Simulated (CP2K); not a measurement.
# BNH4 (SMILES BN) at B3LYP/def2-TZVPP

What is the energy change on altering one bond length of BNH4 at B3LYP/def2-TZVPP? 

The calculation is run with CP2K 2026.2.

## 1. Starting point

BNH4: 6 atoms, total charge 0, spin state singlet. SMILES: `BN`. The shape is that of a PBE0-D4/def2-TZVP optimisation.

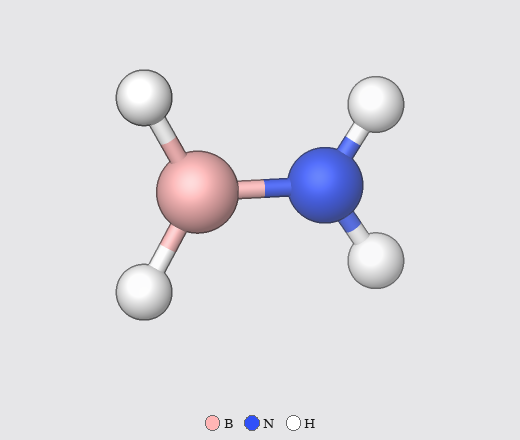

Viewed from a chosen angle; boron pink, nitrogen blue, hydrogen white.

## 2. A single-point energy at B3LYP/def2-TZVPP

calc.inp

```
&FORCE_EVAL
 METHOD Quickstep
 &DFT
  BASIS_SET_FILE_NAME ./def2_tzvpp.basis
  POTENTIAL_FILE_NAME POTENTIAL
  # Quickstep
  &QS
   METHOD GAPW
   EPS_DEFAULT 1.0E-10
  &END QS
  &MGRID
   CUTOFF 280
   REL_CUTOFF 50
   NGRIDS 4
  &END MGRID
  &POISSON
   PERIODIC NONE
   POISSON_SOLVER MULTIPOLE
  &END POISSON
  &SCF
   SCF_GUESS ATOMIC
   EPS_SCF 1.0E-07
   MAX_SCF 80
   ADDED_MOS 5
   &DIAGONALIZATION
    ALGORITHM STANDARD
   &END DIAGONALIZATION
   &MIXING
    METHOD DIRECT_P_MIXING
    ALPHA 0.4
   &END MIXING
  &END SCF
  # functional
  &XC
   &XC_FUNCTIONAL
    &HYB_GGA_XC_B3LYP
    &END HYB_GGA_XC_B3LYP
   &END XC_FUNCTIONAL
   # exact exchange
   &HF
    FRACTION 0.2
    &SCREENING
     EPS_SCHWARZ 1.0E-10
    &END SCREENING
    &MEMORY
     MAX_MEMORY 1050
    &END MEMORY
   &END HF
  &END XC
  &PRINT
   &MOMENTS
    PERIODIC F
    REFERENCE COM
    MAX_MOMENT 1
   &END MOMENTS
   &MO ON
    ENERGIES T
    OCCUPATION_NUMBERS T
    NDIGITS 6
    &EACH
     QS_SCF 0
    &END EACH
    ADD_LAST NUMERIC
   &END MO
   &LOWDIN ON
   &END LOWDIN
   &HIRSHFELD OFF
   &END HIRSHFELD
  &END PRINT
 &END DFT
 # atoms, cell and kinds
 &SUBSYS
  &CELL
   ABC 8.3 9.7 8.9
   PERIODIC NONE
  &END CELL
  &COORD
   B     -0.128200    -0.679600    -0.025600
   N      0.146100     0.677400     0.010800
   H      0.225800    -1.368000     0.887500
   H     -0.712000    -1.128700    -0.969200
   H     -0.121600     1.313700    -0.720800
   H      0.632000     1.121400     0.771300
  &END COORD
  &TOPOLOGY
   &CENTER_COORDINATES
   &END CENTER_COORDINATES
  &END TOPOLOGY
  &KIND B
   BASIS_SET def2-TZVPP
   POTENTIAL ALL
   LEBEDEV_GRID 194
   RADIAL_GRID 100
  &END KIND
  &KIND N
   BASIS_SET def2-TZVPP
   POTENTIAL ALL
   LEBEDEV_GRID 194
   RADIAL_GRID 100
  &END KIND
  &KIND H
   BASIS_SET def2-TZVPP
   POTENTIAL ALL
   LEBEDEV_GRID 194
   RADIAL_GRID 100
  &END KIND
 &END SUBSYS
&END FORCE_EVAL
&GLOBAL
 PROJECT calc
 RUN_TYPE ENERGY
 PRINT_LEVEL MEDIUM
&END GLOBAL
```

On the command line:

```
OMP_NUM_THREADS=1 cp2k.psmp -i calc.inp > calc.out 2>&1
```

Output:

```text
CP2K| version string:                                       CP2K version 2026.2
[...]
 GLOBAL| Method name                                                        CP2K
[...]
 GLOBAL| Run type                                                         ENERGY
[...]
 DFT| Spin restricted Kohn-Sham (RKS) calculation                            RKS
 DFT| Multiplicity                                                             1
[...]
 DFT| Charge                                                                   0
[...]
 FUNCTIONAL| HYB_GGA_XC_B3LYP:
[...]
 QS| Method:                                                                GAPW
[...]
 QS| Density cutoff [a.u.]:                                                140.0
[...]
 QS| Relative density cutoff [a.u.]:                                        25.0
[...]
                             - Atoms:                                          6
[...]
                             - Spherical basis functions:                    118
[...]
 Number of electrons:                                                         16
[...]
     1 P_Mix/Diag. 0.40E+00    6.8     0.39425512       -82.2048758530 -8.22E+01
[...]
    14 DIIS/Diag.  0.39E-07    1.6     0.00000001       -82.0839006741 -5.26E-13
  *** SCF run converged in    14 steps ***
[...]
  Overlap energy of the core charge distribution:               0.00001713989944
  Self energy of the core charge distribution:                -69.69381038746909
  Core Hamiltonian energy:                                    -11.63177573305192
  Hartree energy:                                              26.20606691717615
  Exchange-correlation energy:                                 -4.62964716339030
  Hartree-Fock Exchange energy:                                -2.38588205443747
[...]
                     Mulliken Population Analysis
 #  Atom  Element  Kind  Atomic population                           Net charge
       1     B        1          5.083016                             -0.083016
       2     N        2          7.253886                             -0.253886
       3     H        3          0.997062                              0.002938
       4     H        3          0.996016                              0.003984
       5     H        3          0.834986                              0.165014
       6     H        3          0.835034                              0.164966
 # Total charge                             16.000000                 -0.000000
[...]
  Dipole moment [Debye]
    X=  0.3913993E+00 Y=  0.1931842E+01 Z=  0.5077844E-01  Total=      1.9717472
 ENERGY| Total FORCE_EVAL ( QS ) energy [hartree]            -82.083900674058825
[...]
```

Run time: 29 s. Hardware: 1 thread of Arm Neoverse V1, shared host; peak memory 0.58 GiB.

## 3. The distorted shape at the same level

gas.inp

```
&GLOBAL
 PROJECT gas
 RUN_TYPE ENERGY
 PRINT_LEVEL MEDIUM
&END GLOBAL

&FORCE_EVAL
 METHOD QUICKSTEP
 &DFT
  BASIS_SET_FILE_NAME ./def2_tzvpp.basis
  POTENTIAL_FILE_NAME POTENTIAL
  &QS
   METHOD GAPW
   EPS_DEFAULT 1.0E-10
  &END QS
  &MGRID
   CUTOFF 280
   REL_CUTOFF 50
   NGRIDS 4
  &END MGRID
  &POISSON
   PERIODIC NONE
   POISSON_SOLVER MULTIPOLE
  &END POISSON
  &SCF
   SCF_GUESS ATOMIC
   EPS_SCF 1.0E-07
   MAX_SCF 150
   ADDED_MOS 3
   &DIAGONALIZATION
    ALGORITHM STANDARD
   &END DIAGONALIZATION
   &MIXING
    METHOD DIRECT_P_MIXING
    ALPHA 0.4
   &END MIXING
  &END SCF
  &XC
   &XC_FUNCTIONAL
    &HYB_GGA_XC_B3LYP
    &END HYB_GGA_XC_B3LYP
   &END XC_FUNCTIONAL
   &HF
    FRACTION 0.2
    &SCREENING
     EPS_SCHWARZ 1.0E-10
    &END SCREENING
    &MEMORY
     MAX_MEMORY 1050
    &END MEMORY
   &END HF
  &END XC
  &PRINT
   &MOMENTS
    PERIODIC F
    REFERENCE COM
    MAX_MOMENT 1
   &END MOMENTS
   &MO ON
    ENERGIES T
    OCCUPATION_NUMBERS T
    NDIGITS 6
    &EACH
     QS_SCF 0
    &END EACH
    ADD_LAST NUMERIC
   &END MO
   &LOWDIN ON
   &END LOWDIN
   &HIRSHFELD OFF
   &END HIRSHFELD
  &END PRINT
 &END DFT
 &SUBSYS
  &CELL
   ABC 8.4 9.9 8.9
   PERIODIC NONE
  &END CELL
  &COORD
   B     -0.169352    -0.883187    -0.031061
   N      0.146100     0.677400     0.010800
   H      0.184648    -1.571587     0.882039
   H     -0.753152    -1.332287    -0.974661
   H     -0.121600     1.313700    -0.720800
   H      0.632000     1.121400     0.771300
  &END COORD
  &TOPOLOGY
   &CENTER_COORDINATES
   &END CENTER_COORDINATES
  &END TOPOLOGY
  &KIND B
   BASIS_SET def2-TZVPP
   POTENTIAL ALL
   LEBEDEV_GRID 194
   RADIAL_GRID 100
  &END KIND
  &KIND N
   BASIS_SET def2-TZVPP
   POTENTIAL ALL
   LEBEDEV_GRID 194
   RADIAL_GRID 100
  &END KIND
  &KIND H
   BASIS_SET def2-TZVPP
   POTENTIAL ALL
   LEBEDEV_GRID 194
   RADIAL_GRID 100
  &END KIND
 &END SUBSYS
&END FORCE_EVAL
```

On the command line:

```
OMP_NUM_THREADS=1 cp2k.psmp -i gas.inp > gas.out 2>&1
```

Output:

```text
CP2K| version string:                                       CP2K version 2026.2
[...]
 GLOBAL| Method name                                                        CP2K
[...]
 GLOBAL| Run type                                                         ENERGY
[...]
 DFT| Spin restricted Kohn-Sham (RKS) calculation                            RKS
 DFT| Multiplicity                                                             1
[...]
 DFT| Charge                                                                   0
[...]
 FUNCTIONAL| HYB_GGA_XC_B3LYP:
[...]
 QS| Method:                                                                GAPW
[...]
 QS| Density cutoff [a.u.]:                                                140.0
[...]
 QS| Relative density cutoff [a.u.]:                                        25.0
[...]
                             - Atoms:                                          6
[...]
                             - Spherical basis functions:                    118
[...]
 Number of electrons:                                                         16
[...]
     1 P_Mix/Diag. 0.40E+00    6.8     0.38352066       -82.0222967067 -8.20E+01
[...]
    14 DIIS/Diag.  0.47E-07    1.6     0.00000001       -82.0606520362 -1.25E-12
  *** SCF run converged in    14 steps ***
[...]
  Overlap energy of the core charge distribution:               0.00001027952349
  Self energy of the core charge distribution:                -69.69381038746909
  Core Hamiltonian energy:                                    -11.88250954446530
  Hartree energy:                                              26.45833090494080
  Exchange-correlation energy:                                 -4.56770862843861
  Hartree-Fock Exchange energy:                                -2.36786621897758
[...]
                     Mulliken Population Analysis
 #  Atom  Element  Kind  Atomic population                           Net charge
       1     B        1          4.970265                              0.029735
       2     N        2          7.406502                             -0.406502
       3     H        3          0.969902                              0.030098
       4     H        3          0.969070                              0.030930
       5     H        3          0.842148                              0.157852
       6     H        3          0.842112                              0.157888
 # Total charge                             16.000000                  0.000000
[...]
  Dipole moment [Debye]
    X=  0.2535519E+00 Y=  0.1256935E+01 Z=  0.3311915E-01  Total=      1.2826811
 ENERGY| Total FORCE_EVAL ( QS ) energy [hartree]            -82.060652036180841
[...]
```

Wall time 29 s (1 thread of Arm Neoverse V1, shared host); peak memory 0.58 GiB.

## 4. Summary of results

Level: B3LYP/def2-TZVPP.

| quantity | value |
| --- | --- |
| first shape: total energy | -82.08390 Eh |
| first shape: dipole moment | 1.97 D |
| first shape: HOMO energy | -8.43 eV |
| first shape: LUMO energy | -0.01 eV |
| first shape: HOMO–LUMO gap | 8.41 eV |
| distorted shape: total energy | -82.06065 Eh |
| distorted shape: dipole moment | 1.28 D |
| distorted shape: HOMO energy | -7.61 eV |
| distorted shape: LUMO energy | -0.79 eV |
| distorted shape: HOMO–LUMO gap | 6.81 eV |
| energy change with the B1–N2 bond stretched from 1.385 to 1.593 Å | 0.633 eV |

With the B1–N2 bond stretched from 1.385 to 1.593 Å the energy rises by 0.63 eV (14.6 kcal/mol). The first shape isn't relaxed at this level, so the change isn't measured from a minimum.
